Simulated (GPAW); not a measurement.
Run report: CH2CuNO, property calculation (part 1 of 2)

The run: property calculation of CH2CuNO (Cu(CO)(NH2)), SMILES [NH2][Cu]<-[C-]#[O+]. Method and program: revPBE/dzp, RKS, scalar-relativistic datasets (GPAW 26.7.0).

The geometry comes from this level: GFN2-xTB.

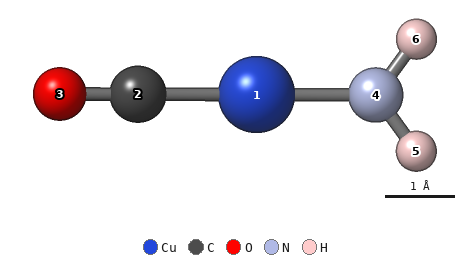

The structure (ball-and-stick view, seen on its broad side; atoms are numbered from 1 in the order of the input). Sticks mark near contacts.

Input file (ch2cuno.py)
```python
import numpy as np
from ase import Atoms
from ase.units import Debye
from gpaw import GPAW

# Geometry
atoms = Atoms('CuCONHH',
    positions=[[  0.001000,   0.002210,   0.301580],
               [  0.007150,   0.003870,   2.037920],
               [  0.008960,   0.003470,   3.182660],
               [ -0.004050,  -0.001390,  -1.443420],
               [  0.548940,  -0.603040,  -2.039010],
               [ -0.562010,   0.594880,  -2.039720]])
atoms.center(vacuum=4.5)

# DFT calculator
gpaw_calc = GPAW(mode='lcao',
                 basis='dzp',
                 h=0.22,
                 xc='revPBE',
                 occupations={'name': 'fermi-dirac', 'width': 0.01},
                 maxiter=100,
                 symmetry='off',
                 txt='-')
atoms.calc = gpaw_calc

energy = atoms.get_potential_energy()
print(f'Energy = {energy:.5f} eV')
forces = atoms.get_forces()
print('Forces (eV/Ang)')
for symbol, f in zip(atoms.symbols, forces):
    print(f'{symbol:2} {f[0]:9.4f} {f[1]:9.4f} {f[2]:9.4f}')
dipole = atoms.get_dipole_moment() / Debye
print(f'Dipole                  {np.linalg.norm(dipole):.3f} D')
homo, lumo = gpaw_calc.get_homo_lumo()
print(f'HOMO: {homo:.3f} eV')
print(f'LUMO: {lumo:.3f} eV')
print(f'Gap = {lumo - homo:.3f} eV')
```

Run as:
```bash
python ch2cuno.py
```

What the program printed
```
__  _  _
 | _ |_)|_||  |
 |__||  | ||/\| - 26.7.0

units:  Angstrom and eV
cores:  1
OpenMP: False

Versions:
  Python: 3.12.14
  ASE:    3.29.0
  Numpy:  2.5.5
  Scipy:  1.18.1
  Libxc:  7.0.0

Input parameters:
  mode=LCAO(),
  basis={'default': 'dzp'},
  h=0.22,
  maxiter=100,
  occupations=Occupations(name='fermi-dirac', width=0.01),
  symmetry=Symmetry(point_group=False, time_reversal=False),
  xc=XC(name='revPBE')
       .------------------------.
      /|                        |
     / |                        |
    /  |                        |
   /   |                        |
  /    |                        |
 *     |                        |
 |     |                        |
 |     |         O              |
 |     |                        |
 |     |         C              |
 |     |                        |
 |     |         Cu             |
 |     |                        |
 |     |       H N              |
 |     |          H             |
 |     |                        |
 |     .------------------------.
 |    /                        /
 |   /                        /
 |  /                        /
 | /                        /
 |/                        /
 *------------------------*

Atoms  # Å, Bohr magnetons
|   | symbol |        x |        y |        z |    initial magnetic moments |
|---|--------|----------|----------|----------|-----------------------------|
| 0 |     Cu | 5.063010 | 5.105250 | 6.841300 | ( 0.0000,  0.0000,  0.0000) |
| 1 |      C | 5.069160 | 5.106910 | 8.577640 | ( 0.0000,  0.0000,  0.0000) |
| 2 |      O | 5.070970 | 5.106510 | 9.722380 | ( 0.0000,  0.0000,  0.0000) |
| 3 |      N | 5.057960 | 5.101650 | 5.096300 | ( 0.0000,  0.0000,  0.0000) |
| 4 |      H | 5.610950 | 4.500000 | 4.500710 | ( 0.0000,  0.0000,  0.0000) |
| 5 |      H | 4.500000 | 5.697920 | 4.500000 | ( 0.0000,  0.0000,  0.0000) |

Unit cell  # Å
| periodic |         x |         y |         z |   lengths |    angles |
|----------|-----------|-----------|-----------|-----------|-----------|
|       no | 10.110950 |  0.000000 |  0.000000 | 10.110950 | 90.000000 |
|       no |  0.000000 | 10.197920 |  0.000000 | 10.197920 | 90.000000 |
|       no |  0.000000 |  0.000000 | 14.222380 | 14.222380 | 90.000000 |

Number of symmetries: 1
Symmetry operations  # r_c * U_cc + t_c -> r_c
|   | kind |            matrix            |
|---|------|------------------------------|
| 0 |  E   |  1, 0, 0,  0, 1, 0,  0, 0, 1 |

BZ-sampling:
  Number of BZ points: 1
  Number of IBZ points: 1

  Monkhorst-Pack size: [1, 1, 1]
  Monkhorst-Pack shift: [0, 0, 0]

K-points  # in reciprocal-cell coordinates
|   |                                coordinates |     weight |
|---|--------------------------------------------|------------|
| 0 | (  0.00000000,   0.00000000,   0.00000000) | 1.00000000 |

basis functions: 64
Spin-components: 1 (collinear spins)
Bands:           21
Projectors:      27
Spin-degeneracy: 2
Datatype:        <class 'float'>

  Storage: CPU
  Wave functions: 10_752 bytes (10_752 per core)

Parallelization:
  kpt:    1
  domain: 1
  band:   1

Density:
  Valence electrons: 28.0
  Components: 1
  Grid points: [44 48 64]
  Charge: 0.0  # |e|

Potential:
  Grid points: [44 48 64]

species:
  Cu:
    name:    Copper
    Z:       29.0
    valence: 11
    core:    18
    charge:  0.0  # [|e|]
    file:    Cu.revPBE.gz
    compensation charges:
      type: gauss
      rc: 0.33  # [Å]
      lmax: 2
    cutoffs:
      filter: 2.06  # [Å]
      core: 2.43  # [Å]
    projectors
    | kind |    occ | energy [eV] | rcut [Å] |
    |------|--------|-------------|----------|
    |   4s |  1.000 |      -4.507 |    1.164 |
    |   4p |  0.000 |      -0.684 |    1.164 |
    |   3d | 10.000 |      -4.958 |    1.058 |
    |    s |        |      22.704 |    1.164 |
    |    p |        |      26.527 |    1.164 |
    |    d |        |      22.253 |    1.058 |

    LCAO basis set for Cu:
      Name: dzp
      File: Cu.dzp.basis.gz
      Number of radial functions: 5
      Number of spherical harmonics: 15
        l=0, rc=8.9688 Bohr: 4s-sz confined orbital
        l=2, rc=5.1719 Bohr: 3d-sz confined orbital
        l=0, rc=5.3281 Bohr: 4s-dz split-valence wave
        l=2, rc=3.1406 Bohr: 3d-dz split-valence wave
        l=1, rc=8.9688 Bohr: p-type Gaussian polarization
      Number of RI-basis functions 0

  C:
    name:    Carbon
    Z:       6.0
    valence: 4
    core:    2
    charge:  0.0  # [|e|]
    file:    C.revPBE.gz
    compensation charges:
      type: gauss
      rc: 0.20  # [Å]
      lmax: 2
    cutoffs:
      filter: 1.14  # [Å]
      core: 1.14  # [Å]
    projectors
    | kind |    occ | energy [eV] | rcut [Å] |
    |------|--------|-------------|----------|
    |   2s |  2.000 |     -13.783 |    0.635 |
    |   2p |  2.000 |      -5.237 |    0.635 |
    |    s |        |      13.429 |    0.635 |
    |    p |        |      21.974 |    0.635 |
    |    d |        |       0.000 |    0.635 |

    LCAO basis set for C:
      Name: dzp
      File: C.dzp.basis.gz
      Number of radial functions: 5
      Number of spherical harmonics: 13
        l=0, rc=5.5469 Bohr: 2s-sz confined orbital
        l=1, rc=6.6719 Bohr: 2p-sz confined orbital
        l=0, rc=3.0312 Bohr: 2s-dz split-valence wave
        l=1, rc=3.7500 Bohr: 2p-dz split-valence wave
        l=2, rc=6.6719 Bohr: d-type Gaussian polarization
      Number of RI-basis functions 0

  O:
    name:    Oxygen
    Z:       8.0
    valence: 6
    core:    2
    charge:  0.0  # [|e|]
    file:    O.revPBE.gz
    compensation charges:
      type: gauss
      rc: 0.21  # [Å]
      lmax: 2
    cutoffs:
      filter: 1.17  # [Å]
      core: 0.83  # [Å]
    projectors
    | kind |    occ | energy [eV] | rcut [Å] |
    |------|--------|-------------|----------|
    |   2s |  2.000 |     -23.998 |    0.688 |
    |   2p |  4.000 |      -8.969 |    0.598 |
    |    s |        |       3.214 |    0.688 |
    |    p |        |      18.243 |    0.598 |
    |    d |        |       0.000 |    0.619 |

    LCAO basis set for O:
      Name: dzp
      File: O.dzp.basis.gz
      Number of radial functions: 5
      Number of spherical harmonics: 13
        l=0, rc=4.3438 Bohr: 2s-sz confined orbital
        l=1, rc=5.3906 Bohr: 2p-sz confined orbital
        l=0, rc=2.2969 Bohr: 2s-dz split-valence wave
        l=1, rc=2.8906 Bohr: 2p-dz split-valence wave
        l=2, rc=5.3906 Bohr: d-type Gaussian polarization
      Number of RI-basis functions 0

  N:
    name:    Nitrogen
    Z:       7.0
    valence: 5
    core:    2
    charge:  0.0  # [|e|]
    file:    N.revPBE.gz
    compensation charges:
      type: gauss
      rc: 0.18  # [Å]
      lmax: 2
    cutoffs:
      filter: 1.11  # [Å]
      core: 0.96  # [Å]
    projectors
    | kind |    occ | energy [eV] | rcut [Å] |
    |------|--------|-------------|----------|
    |   2s |  2.000 |     -18.619 |    0.603 |
    |   2p |  3.000 |      -7.035 |    0.529 |
    |    s |        |       8.592 |    0.603 |
    |    p |        |      20.177 |    0.529 |
    |    d |        |       0.000 |    0.577 |

    LCAO basis set for N:
      Name: dzp
      File: N.dzp.basis.gz
      Number of radial functions: 5
      Number of spherical harmonics: 13
        l=0, rc=4.8594 Bohr: 2s-sz confined orbital
        l=1, rc=6.0625 Bohr: 2p-sz confined orbital
        l=0, rc=2.6094 Bohr: 2s-dz split-valence wave
        l=1, rc=3.2656 Bohr: 2p-dz split-valence wave
        l=2, rc=6.0625 Bohr: d-type Gaussian polarization
      Number of RI-basis functions 0

  H:
    name:    Hydrogen
    Z:       1.0
    valence: 1
    core:    0
    charge:  0.0  # [|e|]
    file:    H.revPBE.gz
    compensation charges:
      type: gauss
      rc: 0.15  # [Å]
      lmax: 2
    cutoffs:
      filter: 0.85  # [Å]
      core: 0.53  # [Å]
    projectors
    | kind |    occ | energy [eV] | rcut [Å] |
    |------|--------|-------------|----------|
    |   1s |  1.000 |      -6.547 |    0.476 |
    |    s |        |      20.664 |    0.476 |
    |    p |        |       0.000 |    0.476 |

    LCAO basis set for H:
      Name: dzp
      File: H.dzp.basis.gz
      Number of radial functions: 3
      Number of spherical harmonics: 5
        l=0, rc=6.4219 Bohr: 1s-sz confined orbital
        l=0, rc=3.6094 Bohr: 1s-dz split-valence wave
        l=1, rc=6.4219 Bohr: p-type Gaussian polarization
      Number of RI-basis functions 0

Reference energy: -49605.413912  # eV

eigensolver:
  <gpaw.new.lcao.eigensolver.LCAOEigensolver object at 0x7fadfbd18320>
density mixing:
  MSR1-Mixer
  Pratt-step length: 0.05
  Maximum mixing coefficient: 0.75
  Old densities: 10
  SVD Regularization: 0.005
  Good broyden scale: 1.0
  Trust region scale: 1.0
  Backstep threshold: 4.0
  History deletion threshold: 6.0
  Fourier metric: weight=20.0, sigma=0.015

occupation numbers:
  Fermi-Dirac:
    width: 0.0100  # eV

FastPoissonSolver using
    Stencil: 6*3+1=19 point O(h^6) finite-difference Laplacian
    FFT axes: []
    FST axes: [np.int64(0), np.int64(1), np.int64(2)]

xc functional:
  name: revPBE with 2 nearest neighbor stencil
interpolation: tri-quintic # 5. degree polynomial

       .------------------------.
      /|                        |
     / |                        |
    /  |                        |
   /   |                        |
  /    |                        |
 *     |                        |
 |     |                        |
 |     |         O              |
 |     |                        |
 |     |         C              |
 |     |                        |
 |     |         Cu             |
 |     |                        |
 |     |       H N              |
 |     |          H             |
 |     |                        |
 |     .------------------------.
 |    /                        /
 |   /                        /
 |  /                        /
 | /                        /
 |/                        /
 *------------------------*
```

Timing: the GPAW run behind this (6 atoms in its input) took 26 s of wall time on one thread of Intel Xeon at 2.5 GHz (Skylake/Cascade Lake). The host was shared, so the time is rough.
